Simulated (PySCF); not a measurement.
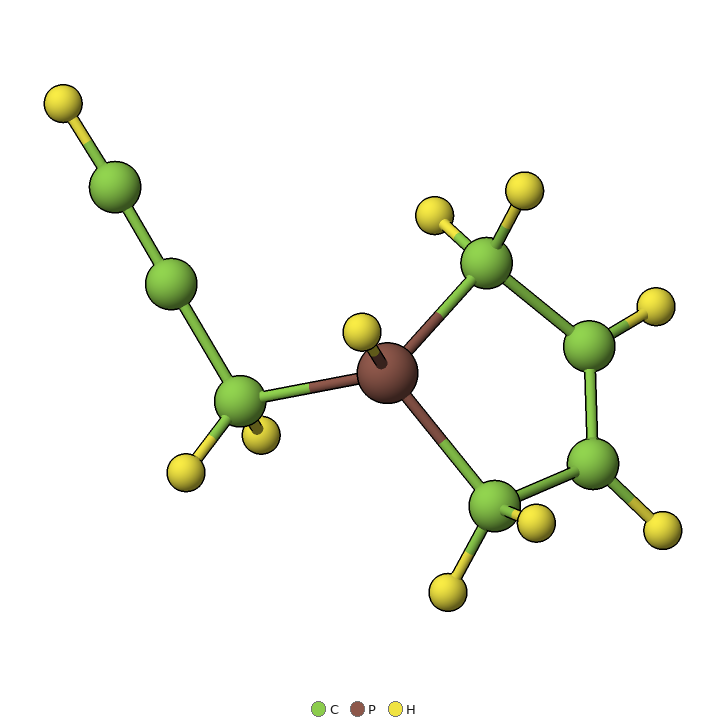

The picture comes from a calculation with PySCF.

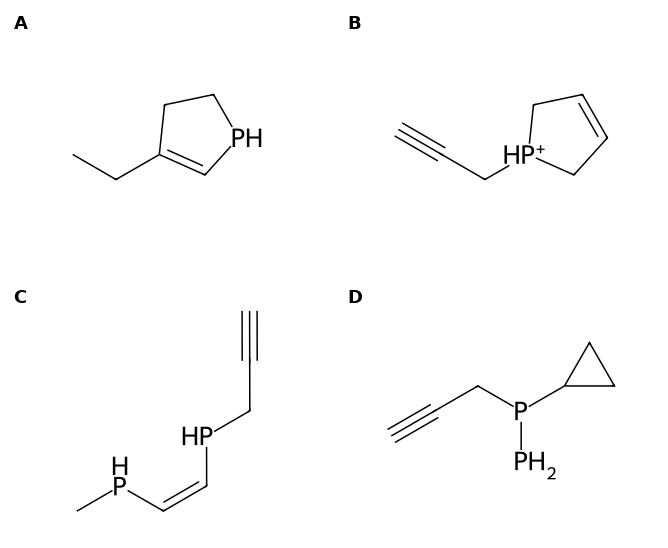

> Which structural formula matches the 3D model?

B, `C#CC[PH+]1CC=CC1`.

Cost: 4 timed runs behind this (inputs of 18 atoms) took 2.3 to 3 min of wall time each, on one thread (processor not recorded).
